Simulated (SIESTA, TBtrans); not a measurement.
# Transport through 17 atomic layers of ZnS(001), S-terminated, between Pt(100) leads (relaxed at zero bias, lead layers held), part 2 of 3

A study of how the conductance of 17 atomic layers of ZnS(001), S-terminated, between Pt(100) leads (relaxed at zero bias, lead layers held) changes with the level of theory. The current runs along the third cell vector; the first and last atoms are layers of the leads.

SIESTA 5.4.2 and TBtrans 5.4.2; PBE, numerical atomic orbitals (DZP), PseudoDojo norm-conserving files converted to PSML; other levels are named step by step (the session's first sound run).

So far. Step 2 (Relaxing the channel): The path lists 6 of the run's 7 geometries; the energy of the last one is missing from the table. From the first geometry to the last the energy changes by -0.197 eV. Step 3 (The electrode): SIESTA lists orbital radii in bohr. The longest on the lead's atoms, 6.39 bohr, is 3.38 Å, so two such orbitals overlap up to 6.77 Å; the nearest atoms of layers two apart are 10.12 Å apart. The projectors of the pseudopotentials let the Hamiltonian reach a little farther than the overlap.

## 4. The junction at zero bias, case PBE, DZP, periodic

This step: PBE, numerical atomic orbitals (DZP), PseudoDojo norm-conserving files converted to PSML; periodic run of the junction (SIESTA 5.4.2).

System of this step: 17 atomic layers of ZnS(001), S-terminated, between Pt(100) leads as built, then relaxed. The cell holds 43 atoms: 26 Pt, 9 S and 8 Zn. Cell: a = 3.970 Å, b = 3.970 Å, c = 48.035 Å, α = 90.0°, β = 90.0°, γ = 90.0°. Regions: left electrode layer, 8 atoms (8 Pt); scattering region, 27 atoms (10 Pt, 9 S and 8 Zn); right electrode layer, 8 atoms (8 Pt). The structure's axis is c.

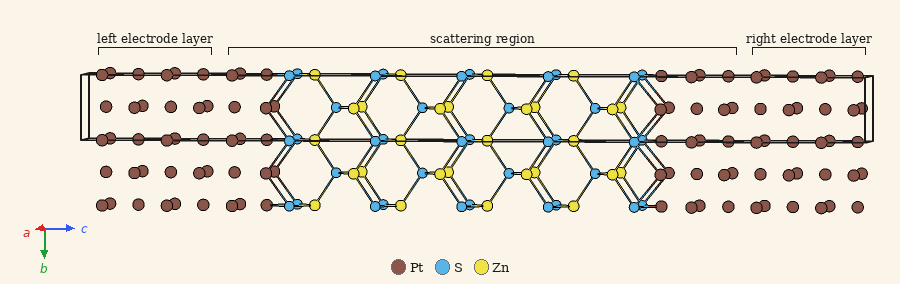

The cell of this step (platinum brown, sulfur blue, zinc yellow). 1×2×1 cells are drawn. Some periodic images of atoms are drawn too.

The junction runs as a periodic cell, and its Hamiltonian is saved for the transmission.

DEV.fdf

```
SystemLabel DEV
NumberOfAtoms 43
NumberOfSpecies 3
%block ChemicalSpeciesLabel
  1 78 Pt
  2 16 S
  3 30 Zn
%endblock ChemicalSpeciesLabel
LatticeConstant 1.0 Ang
%block LatticeVectors
  3.970000 0.000000 0.000000
  0.000000 3.970000 0.000000
  0.000000 0.000000 48.034636
%endblock LatticeVectors
AtomicCoordinatesFormat Ang
%block AtomicCoordinatesAndAtomicSpecies
  0.000000 0.000000 0.992500 1
  1.985000 1.985000 0.992500 1
  1.985000 0.000000 2.977500 1
  0.000000 1.985000 2.977500 1
  0.000000 0.000000 4.962500 1
  1.985000 1.985000 4.962500 1
  1.985000 0.000000 6.947500 1
  0.000000 1.985000 6.947500 1
  -0.000000 -0.000000 8.952429 1
  1.985000 1.985000 8.867203 1
  1.985000 0.000000 10.835902 1
  0.000000 1.985000 11.035733 1
  -0.000000 0.000000 12.463396 2
  1.985000 0.000000 13.781678 3
  1.985000 1.985000 15.090174 2
  -0.000000 1.985000 16.407995 3
  0.000000 -0.000000 17.726290 2
  1.985000 0.000000 19.050781 3
  1.985000 1.985000 20.374612 2
  0.000000 1.985000 21.699859 3
  0.000000 0.000000 23.025278 2
  1.985000 -0.000000 24.350899 3
  1.985000 1.985000 25.676175 2
  0.000000 1.985000 26.999702 3
  -0.000000 0.000000 28.323384 2
  1.985000 0.000000 29.641461 3
  1.985000 1.985000 30.959015 2
  0.000000 1.985000 32.267295 3
  0.000000 0.000000 33.589055 2
  1.985000 -0.000000 35.015544 1
  0.000000 1.985000 35.214222 1
  -0.000000 0.000000 37.102515 1
  1.985000 1.985000 37.188500 1
  1.985000 0.000000 39.120196 1
  0.000000 1.985000 39.108675 1
  0.000000 0.000000 41.087136 1
  1.985000 1.985000 41.087136 1
  1.985000 0.000000 43.072136 1
  0.000000 1.985000 43.072136 1
  0.000000 0.000000 45.057136 1
  1.985000 1.985000 45.057136 1
  1.985000 0.000000 47.042136 1
  0.000000 1.985000 47.042136 1
%endblock AtomicCoordinatesAndAtomicSpecies
XC.Functional GGA
XC.Authors PBE
PAO.BasisSize DZP
PAO.EnergyShift 0.01 Ry
PAO.SplitNorm 0.15
Mesh.Cutoff 300 Ry
ElectronicTemperature 300 K
Spin non-polarized
MaxSCFIterations 200
SCF.MustConverge true
SCF.DM.Tolerance 0.0001
SCF.H.Tolerance 0.001 eV
SCF.Mixer.Method Pulay
SCF.Mixer.Weight 0.05
SCF.Mixer.History 10
WriteMullikenPop 1
%block kgrid.MonkhorstPack
  8 0 0 0.0
  0 8 0 0.0
  0 0 2 0.0
%endblock kgrid.MonkhorstPack
%block TS.Elecs
  Left
  Right
%endblock TS.Elecs
%block TS.Elec.Left
  HS ELEC.TSHS
  DM-init bulk
  chemical-potential Left
  semi-inf-direction -A3
  electrode-position 1
  bulk true
  Eta 0.0001 eV
  Out-of-core false
  tbt.Out-of-core false
%endblock TS.Elec.Left
%block TS.Elec.Right
  HS ELEC.TSHS
  DM-init bulk
  chemical-potential Right
  semi-inf-direction +A3
  electrode-position end -1
  bulk true
  Eta 0.0001 eV
  Out-of-core false
  tbt.Out-of-core false
%endblock TS.Elec.Right
%block TS.ChemPots
  Left
  Right
%endblock TS.ChemPots
%block TS.ChemPot.Left
  mu V/2
  contour.eq
    begin
      C-Left
      T-Left
    end
%endblock TS.ChemPot.Left
%block TS.Contour.C-Left
  part circle
  from -150.0 eV + V/2 to -10 kT + V/2
  points 40
  method g-legendre
%endblock TS.Contour.C-Left
%block TS.Contour.T-Left
  part tail
  from prev to inf
  points 10
  method g-fermi
%endblock TS.Contour.T-Left
%block TS.ChemPot.Right
  mu -V/2
  contour.eq
    begin
      C-Right
      T-Right
    end
%endblock TS.ChemPot.Right
%block TS.Contour.C-Right
  part circle
  from -150.0 eV - V/2 to -10 kT - V/2
  points 40
  method g-legendre
%endblock TS.Contour.C-Right
%block TS.Contour.T-Right
  part tail
  from prev to inf
  points 10
  method g-fermi
%endblock TS.Contour.T-Right
TS.Elecs.Neglect.Principal true
TS.Contours.Eq.Pole 2.5 eV
%block TS.Contours.nEq
  neq
%endblock TS.Contours.nEq
%block TS.Contour.nEq.neq
  part line
  from -|V|/2 - 5 kT to |V|/2 + 5 kT
  delta 0.02 eV
  method mid-rule
%endblock TS.Contour.nEq.neq
Diag.ParallelOverK true
SaveElectrostaticPotential true
DM.UseSaveDM true
SolutionMethod diagon
TS.HS.Save true
```

Run with:

```sh
$ OMP_NUM_THREADS=1 mpirun -n 4 siesta DEV.fdf > periodic.scf0.out
```

Output:

```text
[set-up: chosen lines alone; mixer, timer, moment and ruler lines and repeats of a warning are left out throughout]
                           *  WELCOME TO SIESTA  *
reinit: Reading from file DEV.fdf
reinit: System Label: DEV
Semicore shell(s) with  8 electrons included in the valence for Pt
Semicore shell(s) with  8 electrons included in the valence for Zn
# WARNING: This information might be incomplete!
siesta: System type = bulk
initatomlists: Number of atoms, orbitals, and projectors:     43   763  1138
redata: Spin configuration                          = none
redata: Mesh Cutoff                                 =   300.0000 Ry
redata: Max. number of SCF Iter                     =      200
Total number of electrons:   682.000000
siesta: k-grid: Number of k-points = 77
Attempting to read DM from file... Failed...
InitMesh: MESH = 48 x 48 x 512 = 1179648
InitMesh: Mesh cutoff (required, used) =   300.000   314.002 Ry
[...]
iscf     Eharris(eV)        E_KS(eV)     FreeEng(eV)     dDmax    Ef(eV) dHmax(eV)
   scf:    1  -139763.661553  -140285.142476  -140285.246598  1.086875  0.405360 66.917683
   scf:    2  -101346.497996  -127794.841269  -127794.977139  0.938211 -0.052352862.669842
   scf:    3  -142801.511727  -139889.112975  -139889.212695  0.868403  0.109000175.488373
   scf:    4  -140232.986945  -140412.094272  -140412.198122  0.345338 -0.013970 41.043505
   scf:    5  -139379.301233  -140109.300303  -140109.403024  0.243602 -0.090722145.741658
   scf:    6  -140355.118184  -140447.063583  -140447.171409  0.259488 -0.222429 44.331427
   scf:    7  -140423.806591  -140493.195099  -140493.295799  0.332026 -1.091413 45.007356
   scf:    8  -140531.178091  -140538.979691  -140539.076135  0.132759 -1.283539 21.879105
   scf:    9  -140564.750663  -140554.910508  -140555.011231  0.171897 -1.852016 15.155702
   scf:   10  -140560.398288  -140558.264890  -140558.367963  0.062841 -1.999895 12.809482
   scf:   11  -140561.717731  -140561.535804  -140561.643778  0.077036 -2.136553  8.559228
   scf:   12  -140562.152704  -140562.047851  -140562.155657  0.027911 -2.050939  6.828233
   scf:   13  -140559.618038  -140561.945289  -140562.056507  0.107820 -2.115171  5.908127
   scf:   14  -140562.678657  -140562.648574  -140562.760396  0.038710 -2.000350  2.265057
   scf:   15  -140563.159112  -140562.978269  -140563.091147  0.020159 -1.997254  1.299311
   scf:   16  -140563.068708  -140563.033383  -140563.146514  0.006580 -1.983163  0.772574
   scf:   17  -140563.141597  -140563.099575  -140563.212291  0.007960 -1.968340  0.797313
   scf:   18  -140563.156069  -140563.139289  -140563.251890  0.006137 -1.944233  1.002937
   scf:   19  -140563.099212  -140563.134750  -140563.247419  0.002454 -1.943880  0.950025
   scf:   20  -140563.178633  -140563.166558  -140563.278793  0.005906 -1.924444  0.473702
   scf:   21  -140563.189956  -140563.181713  -140563.293808  0.008218 -1.913839  0.163217
   scf:   22  -140563.187308  -140563.185017  -140563.297005  0.002418 -1.909350  0.141407
   scf:   23  -140563.187348  -140563.186854  -140563.298769  0.001804 -1.905435  0.156013
   scf:   24  -140563.189804  -140563.188887  -140563.300725  0.002072 -1.901022  0.073574
   scf:   25  -140563.189013  -140563.189050  -140563.300846  0.000759 -1.898835  0.069597
   scf:   26  -140563.189268  -140563.189201  -140563.300996  0.000637 -1.898536  0.024379
   scf:   27  -140563.189281  -140563.189249  -140563.301024  0.000290 -1.897823  0.012077
   scf:   28  -140563.189296  -140563.189274  -140563.301041  0.000191 -1.897804  0.010793
   scf:   29  -140563.189279  -140563.189281  -140563.301041  0.000134 -1.897527  0.019155
   scf:   30  -140563.189326  -140563.189306  -140563.301058  0.000202 -1.897406  0.006677
   scf:   31  -140563.189319  -140563.189313  -140563.301064  0.000127 -1.897296  0.005926
   scf:   32  -140563.189326  -140563.189320  -140563.301068  0.000152 -1.897219  0.004332
   scf:   33  -140563.189328  -140563.189324  -140563.301070  0.000116 -1.897105  0.004668
   scf:   34  -140563.189335  -140563.189330  -140563.301071  0.000067 -1.896940  0.003850
   scf:   35  -140563.189337  -140563.189333  -140563.301072  0.000060 -1.896805  0.004162
   scf:   36  -140563.189346  -140563.189340  -140563.301073  0.000084 -1.896612  0.001374
   scf:   37  -140563.189341  -140563.189340  -140563.301073  0.000015 -1.896602  0.002199
   scf:   38  -140563.189345  -140563.189343  -140563.301073  0.000022 -1.896560  0.001175
   scf:   39  -140563.189347  -140563.189345  -140563.301073  0.000037 -1.896525  0.000787
SCF Convergence by DM+H criterion
max |DM_out - DM_in|         :     0.0000373369
max |H_out - H_in|      (eV) :     0.0007868879
SCF cycle converged after 39 iterations
[...]
siesta: E_KS(eV) =          -140563.1893
[...]
Max    0.318319    constrained
[...]
siesta: Final energy (eV):
siesta:  Band Struct. =  -22566.556184
siesta:       Kinetic =   47485.006165
siesta:       Hartree =  263092.984543
siesta:         Edftu =       0.000000
siesta:       Eso     =       0.000000
siesta:    Ext. field =       0.000000
siesta:         Exch. =  -21137.419673
siesta:         Corr. =   -1344.950393
siesta:     Bulk bias =       0.000000
siesta:   Exch.-corr. =  -22482.370066
siesta:  Ion-electron = -577921.597517
siesta:       Ion-ion =  149262.787530
siesta:       Ekinion =       0.000000
siesta: D3 dispersion =       0.000000
siesta:         Total = -140563.189345
siesta:         Fermi =      -1.896525
[...]
WARNING: BASIS_ENTHALPY and BASIS_HARRIS_ENTHALPY files are deprecated. They will be removed in future releases.
[...]
Job completed
Job completed
```

It took 38 min on 4 MPI ranks of Arm Neoverse N1, shared host; peak memory 1.5 GiB.

Numbers from this step:

```
free energy  : -140563.3011 eV
Fermi energy : -1.897 eV
orbitals     : 763
lead step    : -0.01343 eV
```

This run is periodic; the leads' self-energies come in only at the next step. Counted from each run's Fermi level, the end layer's on-site energies lie 0.013 eV from those of the bulk electrode, a small step on average.

## 5. T(E) at 0 V, case PBE, DZP, periodic

This step: PBE, numerical atomic orbitals (DZP), PseudoDojo norm-conserving files converted to PSML; Hamiltonian of the periodic cell between leads' self-energies (TBtrans 5.4.2).

T(E) comes from the Green function of the saved Hamiltonian with both leads attached, energy by energy.

TBT.fdf

```
TS.Voltage 0 eV
TBT.HS DEV.TSHS
%block TBT.k
  14 0 0 0.0
  0 14 0 0.0
  0 0 1 0.0
%endblock TBT.k
%block TBT.Contour.line
  from -1.02 eV to 1.02 eV
  delta 0.04 eV
  method mid-rule
%endblock TBT.Contour.line
TBT.T.Bulk true
TBT.DOS.Gf true
TBT.T.Eig 0
TBT.Elecs.Eta 0.0001 eV
%include DEV.fdf
```

Run with:

```sh
$ OMP_NUM_THREADS=1 mpirun -n 4 tbtrans TBT.fdf > periodic.tbt0.out
```

Output:

```text
[set-up: chosen lines alone; mixer, timer, moment and ruler lines and repeats of a warning are left out throughout]
                           *  WELCOME TO TBtrans  *
reinit: Reading from file TBT.fdf
reinit: System Label: DEV
tbt: Number of transport k-points = 100
tbt: Electronic temperature (reference)             =  300.0000 K
tbt: No applied bias
tbt:           >> Electrodes <<
tbt: >> Left
tbt:   Chemical shift                               =    0.000000 eV
tbt:   Electronic temperature                       =  300.000000 K
tbt:   Electrode self-energy imaginary Eta          =  0.1000E-03 eV
tbt: >> Right
tbt:   Chemical shift                               =    0.000000 eV
tbt:   Electronic temperature                       =  300.000000 K
tbt:   Electrode self-energy imaginary Eta          =  0.1000E-03 eV
ts:              >> TBtrans contour <<
 Left principal cell is perfect!
 Right principal cell is perfect!
Region (27): [A]-device
  [ 9 -- 35 ]
  [ 1 -- 8 ]
  [ 9 -- 14 ]
  [ 36 -- 43 ]
  [ 29 -- 35 ]
Region (6): [TRI] device region
tbt: [memory] sum of electrode and sparse: 13.216 MB
tbt: Estimated file size of DEV.TBT.nc: 14.913 MB
[...]
Currents (ensure entire Fermi function window):
Left -> Right, V [V] / I [A]:  0.00000     V /  0.00000     A
Left -> Right, V [V] / P [W]:  0.00000     V /  0.00000     W
```

The job ended after 13 min (4 MPI ranks; peak memory 0.24 GiB).

This step gave:

| Property | Result |
| --- | --- |
| transmission at the Fermi level | 2.17e-4 |
| open channels of the lead | 4.118 |
| conductance | 2.28e-4 G₀ |
| conductance per area | 1.12e11 S/m² |
| thermopower | -50.14 μV/K |

One spin. The transmission by energy, zero at the Fermi level:

```csv
energy (eV),transmission
-1.000,4.2e-5
-0.840,4.2e-5
-0.680,4.4e-5
-0.520,5.1e-5
-0.400,6.1e-5
-0.240,8.6e-5
-0.080,1.5e-4
0.000,2.2e-4
0.080,3.6e-4
0.240,0.00243
0.400,0.00257
0.520,0.00688
0.680,0.0188
0.720,0.0232
0.840,0.0208
0.920,0.0323
1.000,0.0280
```

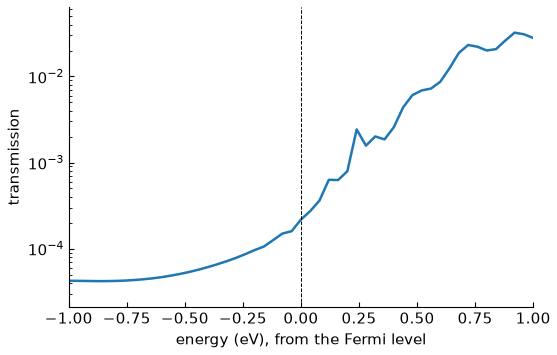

Transmission against energy.

At the mean Fermi level; k in fractions of b1, b2. Transmission by k, the first 40 of 100 rows:

```csv
k1,k2,weight,t
-0.4286,0,0.0102,1.46e-6
-0.3571,0,0.0102,1.97e-6
-0.2857,0,0.0102,3.79e-6
-0.2143,0,0.0102,1.14e-5
-0.1429,0,0.0102,1.21e-4
-0.07143,0,0.0102,0.006012
0,0,0.005102,0.01523
0.5,0,0.005102,1.87e-6
-0.4286,0.07143,0.0102,1.23e-6
-0.3571,0.07143,0.0102,5.72e-7
-0.2857,0.07143,0.0102,1.23e-6
-0.2143,0.07143,0.0102,8.15e-6
-0.1429,0.07143,0.0102,2.30e-5
-0.07143,0.07143,0.0102,5.62e-4
0,0.07143,0.0102,0.006109
0.07143,0.07143,0.0102,5.62e-4
0.1429,0.07143,0.0102,2.30e-5
0.2143,0.07143,0.0102,8.15e-6
0.2857,0.07143,0.0102,1.23e-6
0.3571,0.07143,0.0102,5.72e-7
0.4286,0.07143,0.0102,1.23e-6
0.5,0.07143,0.0102,6.40e-7
-0.4286,0.1429,0.0102,2.39e-9
-0.3571,0.1429,0.0102,3.70e-9
-0.2857,0.1429,0.0102,4.94e-9
-0.2143,0.1429,0.0102,2.14e-8
-0.1429,0.1429,0.0102,2.56e-6
-0.07143,0.1429,0.0102,2.61e-5
0,0.1429,0.0102,1.14e-4
0.07143,0.1429,0.0102,2.61e-5
0.1429,0.1429,0.0102,2.56e-6
0.2143,0.1429,0.0102,2.14e-8
0.2857,0.1429,0.0102,4.94e-9
0.3571,0.1429,0.0102,3.70e-9
0.4286,0.1429,0.0102,2.39e-9
0.5,0.1429,0.0102,9.57e-9
-0.4286,0.2143,0.0102,1.96e-8
-0.3571,0.2143,0.0102,1.67e-8
-0.2857,0.2143,0.0102,6.91e-8
-0.2143,0.2143,0.0102,2.43e-7
```

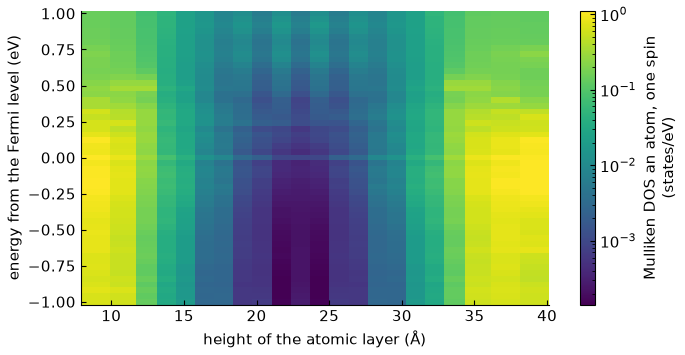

Mulliken DOS an atom, one spin over height of the atomic layer and energy from the Fermi level.

One spin. Table of open channels of the lead by energy, zero at the Fermi level:

```csv
energy (eV),open channels of the lead
-1.000,3.94
-0.880,3.98
-0.760,3.92
-0.640,4.12
-0.520,4.26
-0.400,4.26
-0.280,4.67
-0.160,4.99
-0.040,4.44
0.000,4.12
0.040,3.74
0.160,2.80
0.280,2.37
0.400,1.86
0.520,1.58
0.640,1.70
0.760,1.74
0.880,1.70
1.000,1.70
```

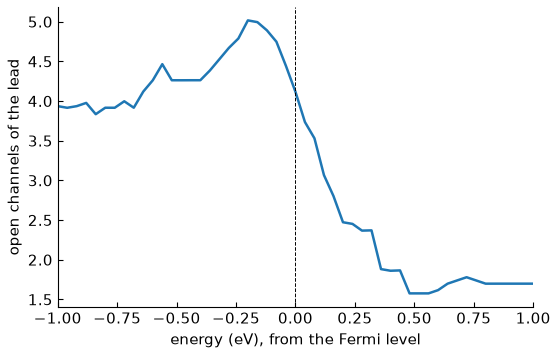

Open channels of the lead against energy.

One spin; device region. Density of states, device against energy, zero at the Fermi level; read off at these points:

```csv
energy (eV),"density of states, device (states/eV)"
-1.000,6.34
-0.920,6.96
-0.840,6.07
-0.680,6.44
-0.520,7.05
-0.400,7.68
-0.240,10.1
-0.160,10.5
-0.080,10.1
0.000,10.7
0.080,8.98
0.240,6.63
0.400,3.47
0.480,3.47
0.520,3.04
0.680,2.13
0.840,1.79
1.000,1.73
```

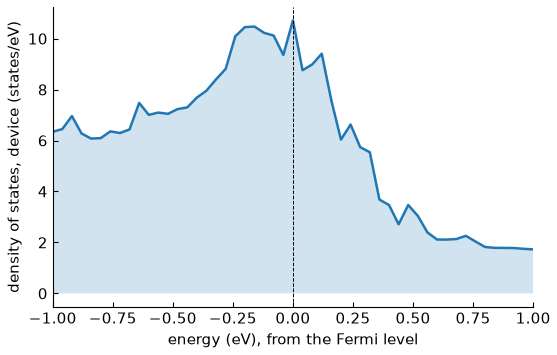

Density of states, device, plotted against energy.

The conductance is 2.3e-4 G0. The thermopower is negative, since T(E) rises through the Fermi level. By hand: With G0 = 2e²/h = 77.48 µS, G = 2.3e-4 × 77.48 µS = 0.0177 µS, a resistance of 56.5 MΩ a cell. Mott's formula S = −(π²k²T/3e) d ln T/dE has the factor 7.33 µV/K × eV at 300 K; T(−0.05 eV) = 1.57e-4 and T(+0.05 eV) = 2.95e-4 give a slope of 6.32 per eV and S ≈ -46.3 µV/K, against -50.1 from the full integral. Per area that is a resistance of 8.91 Ω µm². The largest transmission lies at normal incidence, 0.015.

(Part 2 of 3 ends here.)

[Logs are printed without paths, hosts, clocks, repeated set-up lines and the standing remarks that a program may print on its own settings, such as how far it seeks lower states.]

[Hosts, paths, dates, database ids (printed as entryN), source tags and the programs' standing remarks are cut or masked in the printed files.]

[The hand estimate by Mott's formula is printed only where it lies within 25 % of the full integral.]
